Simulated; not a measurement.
**CH₆Sn: geometry relaxation**

CH₆Sn, computed with RKS BLYP-D4/def2-SVP.

The input holds or restrains some coordinates. It belongs to a series of runs on one base structure; here: pulled along the bonds that form and break, towards end A. Figures and captions count atoms from 1; the log counts them from 0 in places.

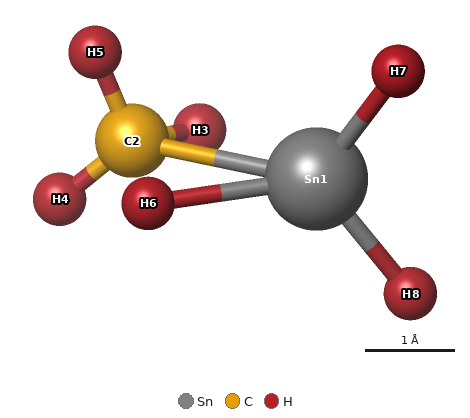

The starting structure (ball-and-stick view, seen at a tilt; atoms are numbered from 1 in the order of the input). Sticks mark near contacts. Bond lengths as drawn: C–H 1.11 Å, C–Sn 2.35 Å and H–Sn 1.74 to 1.94 Å.

Key numbers:

| quantity | value |
| --- | --- |
| outcome | converged under the restraints of the input |
| total energy | −6961.5569 eV |
| mean-field energy | −6961.3034 eV |
| largest force (length of the vector) at the end, held atoms and coordinates included | 1.540 eV/Å |
| hardware | 1 thread of Intel Xeon (Granite Rapids), 32 GiB of memory available, shared host |
| wall time | 8 s |
| peak memory | 0.13 GiB |

The input:
```yaml
crystal:
  periodic: [false, false, false]
  atoms:
    - { symbol: Sn, position_ang: [0.0, 0.0, 0.0] }
    - { symbol: C, position_ang: [1.4021, 0.0, 1.8859] }
    - { symbol: H, position_ang: [0.4025, -0.3092, 2.2564] }
    - { symbol: H, position_ang: [2.1697, -0.7111, 2.2564] }
    - { symbol: H, position_ang: [1.6341, 1.0203, 2.2564] }
    - { symbol: H, position_ang: [1.889, 0.0, 0.442] }
    - { symbol: H, position_ang: [-0.8195, 1.4198, -0.5794] }
    - { symbol: H, position_ang: [-0.8195, -1.4198, -0.5794] }
basis:
  gaussian: { orbitals: def2-SVP }
hamiltonian:
  xc: blyp
  dispersion: d4
relax:
  f_tol: 0.15
  max_steps: 25
  restrain:
    - { distance: [1, 5], at: 2.31, k: 30.0 }
    - { distance: [0, 1], at: 2.15, k: 30.0 }
    - { distance: [0, 5], at: 1.74, k: 30.0 }
output:
  orbitals: {}
```

Command:
```bash
dft run input.yaml --threads 1 --pin off --max-ram 2048MiB --backend cpu --events-out ev --progress --plain --runs-dir out
```

Log:
```
The last accepted step is kept in [file] (removed where the run ends without a failure and the disk answers)
Engine: dft, x86_64-unknown-linux-gnu
Functional definition: BLYP
  parameter beta = 0.0042
  parameter a = 0.04918
  parameter b = 0.132
  parameter c = 0.2533
  parameter d = 0.349
  exchange = b88_x(beta = beta)
  correlation = lyp_c(a = a, b = b, c = c, d = d)
797 factors; their error is unknown
mean field evaluation 1: about -6946.9281 eV, gradient 6.2e1 eV
mean field evaluation 2: about -6915.6909 eV, gradient 1.0e2 eV
mean field evaluation 4: about -6956.1266 eV, gradient 1.8e1 eV
mean field evaluation 8: about -6957.8652 eV, gradient 1.0e-1 eV
mean field evaluation 16: about -6957.8489 eV, gradient 1.3e-3 eV
mean field -6957.84893804 eV, -255.6962322736 hartree, gradient 1.0e-5 eV, S^2 0.000000; 1 other end points of the search recorded, 0 dependent functions left out
the calculation of the forces begins
reference -6957.84926514 eV, -255.6962442942 hartree; 17, 17 occupied and 53, 53 virtual orbitals, 797 factors
relax step   1: F+E_penalty+E_count = -6958.09363497 eV  Δ(F+E_penalty+E_count) = +0.000e0 eV  max|allowed force component| = 2.660e0 eV/Å  E_restraint = 10.47216071 eV  max|allowed force component, restraints' pulls added| = 2.484e1 eV/Å  Δτ_max = 0.0000 Å  (43 SCF iters, accepted)
  distance C 1 - H 5 = 1.5238 Å
  distance Sn 0 - C 1 = 2.3500 Å
  distance Sn 0 - H 5 = 1.9400 Å
these checks for a lower state are left out or cut short: starts, cluster_reference, orbital_swaps, neighbouring_geometries, increment
797 factors; their error is unknown
mean field evaluation 32: about -6958.6204 eV, gradient 7.8e-6 eV
mean field -6958.62039987 eV, -255.7245829730 hartree, gradient 7.8e-6 eV, S^2 0.000000; 0 other end points of the search recorded, 0 dependent functions left out
the calculation of the forces begins
reference -6958.62072626 eV, -255.7245949676 hartree; 17, 17 occupied and 53, 53 virtual orbitals, 797 factors
relax step   2: F+E_penalty+E_count = -6958.86732148 eV  Δ(F+E_penalty+E_count) = -7.737e-1 eV  max|allowed force component| = 2.706e0 eV/Å  E_restraint = 3.98223230 eV  max|allowed force component, restraints' pulls added| = 1.630e1 eV/Å  Δτ_max = 0.1949 Å  (33 SCF iters, accepted)
  distance C 1 - H 5 = 1.8342 Å
  distance Sn 0 - C 1 = 2.3283 Å
  distance Sn 0 - H 5 = 1.8253 Å
these checks for a lower state are left out or cut short: starts, cluster_reference, orbital_swaps, neighbouring_geometries, increment
797 factors; their error is unknown
mean field -6959.46425186 eV, -255.7555939614 hartree, gradient 2.4e-5 eV, S^2 0.000000; 0 other end points of the search recorded, 0 dependent functions left out
the calculation of the forces begins
reference -6959.46458142 eV, -255.7556060728 hartree; 17, 17 occupied and 53, 53 virtual orbitals, 797 factors
relax step   3: F+E_penalty+E_count = -6959.71213708 eV  Δ(F+E_penalty+E_count) = -8.448e-1 eV  max|allowed force component| = 3.224e0 eV/Å  E_restraint = 0.82375657 eV  max|allowed force component, restraints' pulls added| = 7.611e0 eV/Å  Δτ_max = 0.1949 Å  (32 SCF iters, accepted)
  distance C 1 - H 5 = 2.1233 Å
  distance Sn 0 - C 1 = 2.2888 Å
  distance Sn 0 - H 5 = 1.7683 Å
these checks for a lower state are left out or cut short: starts, cluster_reference, orbital_swaps, neighbouring_geometries, increment
797 factors; their error is unknown
mean field -6960.60887154 eV, -255.7976579591 hartree, gradient 9.9e-6 eV, S^2 0.000000; 0 other end points of the search recorded, 0 dependent functions left out
the calculation of the forces begins
reference -6960.60919960 eV, -255.7976700149 hartree; 17, 17 occupied and 53, 53 virtual orbitals, 797 factors
relax step   4: F+E_penalty+E_count = -6960.85907742 eV  Δ(F+E_penalty+E_count) = -1.147e0 eV  max|allowed force component| = 1.847e0 eV/Å  E_restraint = 0.03846907 eV  max|allowed force component, restraints' pulls added| = 1.813e0 eV/Å  Δτ_max = 0.1949 Å  (27 SCF iters, accepted)
  distance C 1 - H 5 = 2.3102 Å
  distance Sn 0 - C 1 = 2.1999 Å
  distance Sn 0 - H 5 = 1.7485 Å
these checks for a lower state are left out or cut short: starts, cluster_reference, orbital_swaps, neighbouring_geometries, increment
797 factors; their error is unknown
mean field -6961.16846408 eV, -255.8182226055 hartree, gradient 1.2e-5 eV, S^2 0.000000; 0 other end points of the search recorded, 0 dependent functions left out
the calculation of the forces begins
reference -6961.16878784 eV, -255.8182345036 hartree; 17, 17 occupied and 53, 53 virtual orbitals, 797 factors
relax step   5: F+E_penalty+E_count = -6961.42046344 eV  Δ(F+E_penalty+E_count) = -5.614e-1 eV  max|allowed force component| = 1.707e0 eV/Å  E_restraint = 0.04482963 eV  max|allowed force component, restraints' pulls added| = 3.701e-1 eV/Å  Δτ_max = 0.1948 Å  (26 SCF iters, accepted)
  distance C 1 - H 5 = 2.3630 Å
  distance Sn 0 - C 1 = 2.1560 Å
  distance Sn 0 - H 5 = 1.7281 Å
these checks for a lower state are left out or cut short: starts, cluster_reference, orbital_swaps, neighbouring_geometries, increment
797 factors; their error is unknown
mean field -6961.28088226 eV, -255.8223538975 hartree, gradient 2.7e-5 eV, S^2 0.000000; 0 other end points of the search recorded, 0 dependent functions left out
the calculation of the forces begins
reference -6961.28120582 eV, -255.8223657880 hartree; 17, 17 occupied and 53, 53 virtual orbitals, 797 factors
relax step   6: F+E_penalty+E_count = -6961.53429901 eV  Δ(F+E_penalty+E_count) = -1.138e-1 eV  max|allowed force component| = 1.797e0 eV/Å  E_restraint = 0.04835319 eV  max|allowed force component, restraints' pulls added| = 3.723e-1 eV/Å  Δτ_max = 0.1733 Å  (25 SCF iters, accepted)
  distance C 1 - H 5 = 2.3647 Å
  distance Sn 0 - C 1 = 2.1495 Å
  distance Sn 0 - H 5 = 1.7247 Å
these checks for a lower state are left out or cut short: starts, cluster_reference, orbital_swaps, neighbouring_geometries, increment
797 factors; their error is unknown
mean field evaluation 64: about -6961.2979 eV, gradient 1.2e-1 eV
mean field -6961.29795149 eV, -255.8229811799 hartree, gradient 1.8e-5 eV, S^2 0.000000; 0 other end points of the search recorded, 0 dependent functions left out
the calculation of the forces begins
reference -6961.29827468 eV, -255.8229930569 hartree; 17, 17 occupied and 53, 53 virtual orbitals, 797 factors
relax step   7: F+E_penalty+E_count = -6961.55144990 eV  Δ(F+E_penalty+E_count) = -1.715e-2 eV  max|allowed force component| = 1.538e0 eV/Å  E_restraint = 0.04871395 eV  max|allowed force component, restraints' pulls added| = 1.830e-1 eV/Å  Δτ_max = 0.0466 Å  (26 SCF iters, accepted)
  distance C 1 - H 5 = 2.3651 Å
  distance Sn 0 - C 1 = 2.1493 Å
  distance Sn 0 - H 5 = 1.7256 Å
these checks for a lower state are left out or cut short: starts, cluster_reference, orbital_swaps, neighbouring_geometries, increment
797 factors; their error is unknown
mean field -6961.30308156 eV, -255.8231697065 hartree, gradient 1.8e-5 eV, S^2 0.000000; 0 other end points of the search recorded, 0 dependent functions left out
the calculation of the forces begins
reference -6961.30340431 eV, -255.8231815676 hartree; 17, 17 occupied and 53, 53 virtual orbitals, 797 factors
relax step   8: F+E_penalty+E_count = -6961.55661385 eV  Δ(F+E_penalty+E_count) = -5.164e-3 eV  max|allowed force component| = 1.443e0 eV/Å  E_restraint = 0.04674161 eV  max|allowed force component, restraints' pulls added| = 7.717e-2 eV/Å  Δτ_max = 0.0756 Å  (25 SCF iters, accepted)
  distance C 1 - H 5 = 2.3642 Å
  distance Sn 0 - C 1 = 2.1492 Å
  distance Sn 0 - H 5 = 1.7267 Å
```

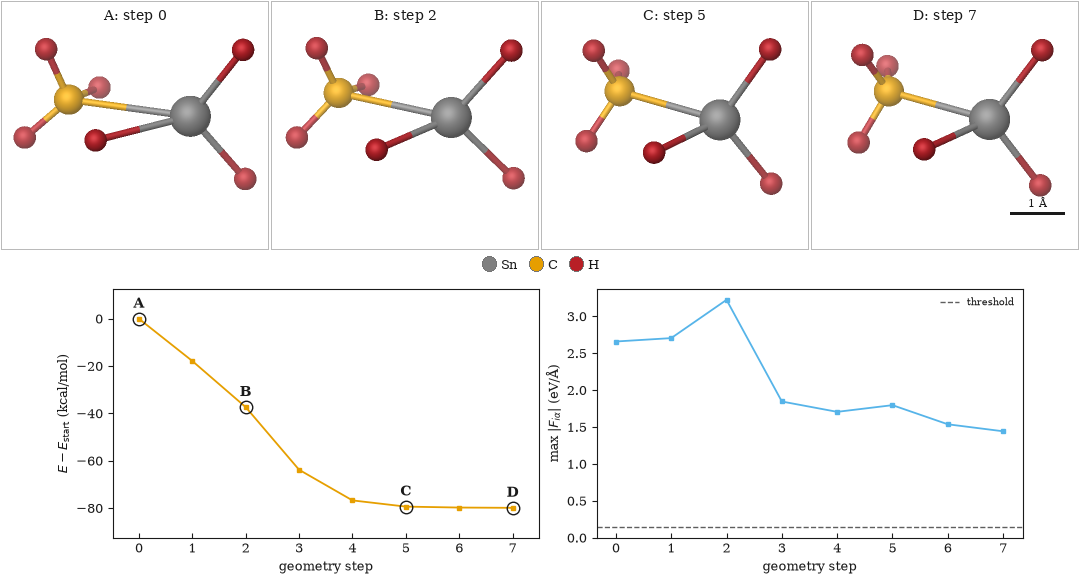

Frames of the restrained relaxation (ball-and-stick view, seen at a tilt) above the curves, on which the letters mark them (the first geometry is step 0 here and step 1 in the log).

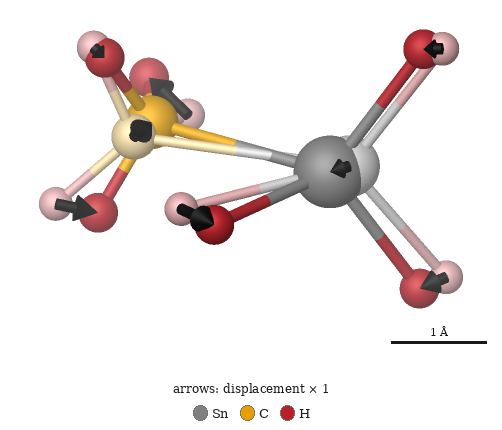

Start (faint) and end (solid) with the displacements as black arrows, at true length (ball-and-stick view, seen at a tilt). The two geometries are laid on each other by the best rigid fit. The largest move after the best rigid fit is that of H3, 0.67 Å. Largest moves by element: H 0.67 Å, C 0.36 Å, Sn 0.22 Å. Among the contacts that change: Sn1–H6 1.940 → 1.727 Å, Sn1–C2 2.350 → 2.149 Å, Sn1–H7 1.739 → 1.726 Å. Among the angles that change: Sn1–C2–H3 74.4° → 120.5°, C2–Sn1–H6 40.2° → 74.3°, Sn1–C2–H4 132.9° → 104.3°. After 7 geometry steps the energy has fallen by 79.9 kcal/mol. Largest force component: 2.7 eV/Å at the start, 1.4 eV/Å at the end. (Atoms are counted from 1 in the order of the input.)

```
797 factors; their error is unknown
mean field -6961.30308156 eV, -255.8231697065 hartree, gradient 1.8e-5 eV, S^2 0.000000; 1 other end points of the search recorded, 0 dependent functions left out
the calculation of the forces begins
reference -6961.30340431 eV, -255.8231815676 hartree; 17, 17 occupied and 53, 53 virtual orbitals, 797 factors
Total energy: -6961.55693661 eV, -255.8324987076 hartree
Atom 0 at     0.225073     0.001115     0.039740 Å, force     0.414613     0.044126    -0.033473 eV/Å
Atom 1 at     1.061716    -0.019917     2.019327 Å, force    -0.531942    -0.073683     1.443321 eV/Å
Atom 2 at     0.408030    -0.155168     2.904226 Å, force     0.004487    -0.000913    -0.001013 eV/Å
Atom 3 at     1.809157    -0.835871     1.991311 Å, force    -0.026977     0.011079     0.032904 eV/Å
Atom 4 at     1.598938     0.944952     2.118344 Å, force    -0.024059    -0.052434    -0.022521 eV/Å
Atom 5 at     1.934296     0.121336    -0.173407 Å, force     0.182067     0.073419    -1.409705 eV/Å
Atom 6 at    -0.676826     1.397471    -0.424005 Å, force    -0.017817     0.013955    -0.005039 eV/Å
Atom 7 at    -0.501984    -1.453919    -0.537237 Å, force    -0.000372    -0.015549    -0.004475 eV/Å
Dipole moment:    -0.085869    -0.009819     0.063935 e Å
```

Trajectory as extended XYZ (Å, eV, eV/Å), 8 frames, from step=1 to step=8:
```
8
Properties=species:S:1:pos:R:3:forces:R:3 step=1 energy=-6958.09364
Sn    0.0000    0.0000    0.0000    0.9776   0.0777  -2.6598
C     1.4021    0.0000    1.8859   -0.7932   0.3058   2.1154
H     0.4025   -0.3092    2.2564    0.7172  -0.0407   1.2015
H     2.1697   -0.7111    2.2564   -0.1457  -0.1762  -0.6889
H     1.6341    1.0203    2.2564   -0.2312  -0.0986  -0.2272
H     1.8890    0.0000    0.4420   -1.2142  -0.0633  -1.1208
H    -0.8195    1.4198   -0.5794    0.3825   0.0139   0.6733
H    -0.8195   -1.4198   -0.5794    0.3070  -0.0185   0.7065
8
Properties=species:S:1:pos:R:3:forces:R:3 step=2 energy=-6958.86732
Sn    0.0858    0.0012    0.0255    1.2814   0.1214  -1.7207
C     1.3321    0.0023    1.9921    0.1155   0.0895   1.2149
H     0.3779   -0.3185    2.2961   -0.9461  -0.4267   2.7058
H     2.1608   -0.7122    2.2489   -0.5969   0.1067  -0.8898
H     1.6266    1.0280    2.2620   -0.3971   0.1309  -0.0047
H     1.8975   -0.0010    0.2473   -0.5563  -0.0307  -2.4118
H    -0.8106    1.4167   -0.5672    0.5587  -0.3114   0.5372
H    -0.8117   -1.4166   -0.5665    0.5408   0.3203   0.5692
8
Properties=species:S:1:pos:R:3:forces:R:3 step=3 energy=-6959.71214
Sn    0.1605    0.0042    0.0668    0.8423   0.0733  -1.2688
C     1.2646    0.0021    2.0717    1.5768   0.2004  -0.1407
H     0.3411   -0.3304    2.3728   -1.9376  -0.6738   3.2242
H     2.1422   -0.7067    2.2250   -1.0813   0.3152  -0.7279
H     1.6147    1.0319    2.2625   -0.6004   0.0411   0.1805
H     1.9287   -0.0019    0.0549   -0.1506   0.0110  -2.2972
H    -0.7965    1.4051   -0.5583    0.6681  -0.4623   0.5020
H    -0.7968   -1.4043   -0.5571    0.6826   0.4951   0.5278
8
Properties=species:S:1:pos:R:3:forces:R:3 step=4 energy=-6960.85908
Sn    0.2290    0.0062    0.0732    0.6010  -0.0032  -0.8888
C     1.1974    0.0016    2.0485   -0.5799  -0.3322   0.6793
H     0.2985   -0.3455    2.5624    0.3356   0.2166   1.6224
H     2.0812   -0.6878    2.1675   -0.8177   0.0541  -0.5224
H     1.5812    1.0205    2.2644   -0.5865  -0.0064   0.1667
H     1.9656    0.0012   -0.1302   -0.0423   0.0395  -1.8469
H    -0.7481    1.3763   -0.5252    0.5342  -0.2748   0.3920
H    -0.7464   -1.3725   -0.5223    0.5557   0.3064   0.3978
8
Properties=species:S:1:pos:R:3:forces:R:3 step=5 energy=-6961.42046
Sn    0.2638    0.0039    0.0243    0.3635  -0.0131  -0.2123
C     1.1187   -0.0075    2.0035   -0.6811  -0.1295   1.7067
H     0.3538   -0.3229    2.7478    0.3569   0.2344   0.2912
H     1.9956   -0.6915    2.0773   -0.3701  -0.0757  -0.3572
H     1.5190    1.0025    2.2513   -0.3319  -0.0571  -0.0765
H     1.9776    0.0096   -0.1978    0.1239   0.0492  -1.5884
H    -0.6869    1.3746   -0.4843    0.2629  -0.0048   0.1345
H    -0.6833   -1.3687   -0.4838    0.2758  -0.0033   0.1021
8
Properties=species:S:1:pos:R:3:forces:R:3 step=6 energy=-6961.53430
Sn    0.2295   -0.0005    0.0237    0.2864  -0.0068  -0.0208
C     1.0534   -0.0134    2.0090   -0.3334  -0.2042   1.7972
H     0.3999   -0.2514    2.8917    0.2934   0.1251  -0.3471
H     1.8902   -0.7530    1.9542   -0.3723   0.1428   0.0734
H     1.5228    0.9856    2.1706   -0.1741  -0.1564  -0.0646
H     1.9410    0.0570   -0.1817    0.1982   0.0576  -1.4395
H    -0.6189    1.4416   -0.4415    0.0205  -0.1309  -0.0022
H    -0.5595   -1.4658   -0.4876    0.0813   0.1730   0.0035
8
Properties=species:S:1:pos:R:3:forces:R:3 step=7 energy=-6961.55145
Sn    0.2293    0.0025    0.0316    0.3582  -0.0049  -0.0107
C     1.0571   -0.0208    2.0150   -0.4426  -0.0705   1.5381
H     0.4099   -0.2176    2.8979    0.0696   0.0446  -0.0996
H     1.8612   -0.7841    1.9734   -0.1426   0.0185   0.0224
H     1.5439    0.9690    2.1438   -0.0628  -0.0573  -0.0109
H     1.9404    0.0822   -0.1766    0.1891   0.0674  -1.4224
H    -0.6424    1.4194   -0.4418    0.0020  -0.0349   0.0057
H    -0.5409   -1.4506   -0.5050    0.0292   0.0370  -0.0226
8
Properties=species:S:1:pos:R:3:forces:R:3 step=8 energy=-6961.55661
Sn    0.2251    0.0011    0.0397    0.4146   0.0441  -0.0335
C     1.0617   -0.0199    2.0193   -0.5319  -0.0737   1.4433
H     0.4080   -0.1552    2.9042    0.0045  -0.0009  -0.0010
H     1.8092   -0.8359    1.9913   -0.0270   0.0111   0.0329
H     1.5989    0.9450    2.1183   -0.0241  -0.0524  -0.0225
H     1.9343    0.1213   -0.1734    0.1821   0.0734  -1.4097
H    -0.6768    1.3975   -0.4240   -0.0178   0.0140  -0.0050
H    -0.5020   -1.4539   -0.5372   -0.0004  -0.0155  -0.0045
```

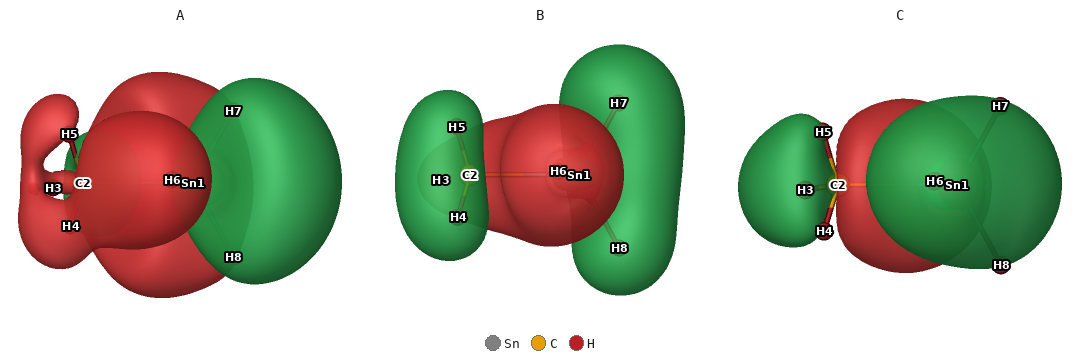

Three frontier orbitals at ±0.06 Å⁻³ᐟ² (green and red are the two phases). B is the HOMO−1 (−7.56 eV). By Hirshfeld shares it lies mainly on Sn1 (30 %), C2 (20 %), H6 (15 %) and H7 (15 %). C is the HOMO (−6.25 eV). By Hirshfeld shares it lies mainly on Sn1 (35 %), C2 (30 %) and H6 (20 %). A is the LUMO (−0.65 eV). It lies mainly on Sn1 (60 %), C2 (10 %) and H6 (10 %). The HOMO–LUMO gap is 5.60 eV between the orbital energies.

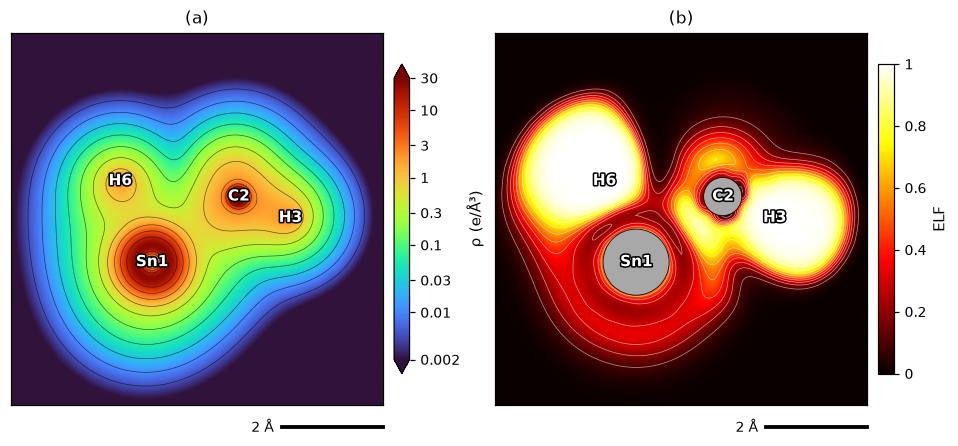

(a) electron density; (b) ELF on the plane of atoms Sn1, C2 and H3. Grey discs, where drawn, cover atomic cores. The section cuts through Sn, C and H sites. Sn–H (1.73 Å): ρ is about 1.1 e/Å³ halfway, with its minimum of 0.7 e/Å³ about 1.1 Å from Sn; the ELF climbs to about 1 towards the hydrogen.
